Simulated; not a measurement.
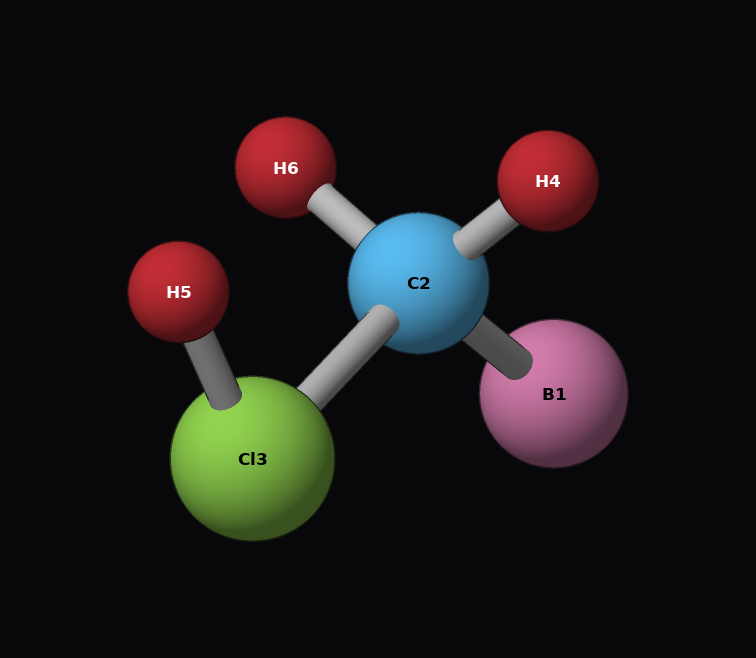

The questions are on Mulliken charges. State: charge +1, singlet. The geometry was computed by an optimisation with PBE-D4/def2-SVP. No frequency run is at hand to confirm it as a minimum. Method: RKS PBE-D4/def2-SVP.

List the Mulliken charges.

| atom | value (e) |
| --- | --- |
| B1 | 0.26 |
| C2 | −0.17 |
| Cl3 | 0.27 |
| H4 | 0.19 |
| H5 | 0.26 |
| H6 | 0.19 |

Mulliken values depend strongly on the basis set and can even reverse the polarity of a bond.

Time and hardware: the run behind this (6 atoms in its input) took 43 s of wall time on 2 threads of Arm Neoverse V1. The host was shared, so the time is rough. The program was a development build.
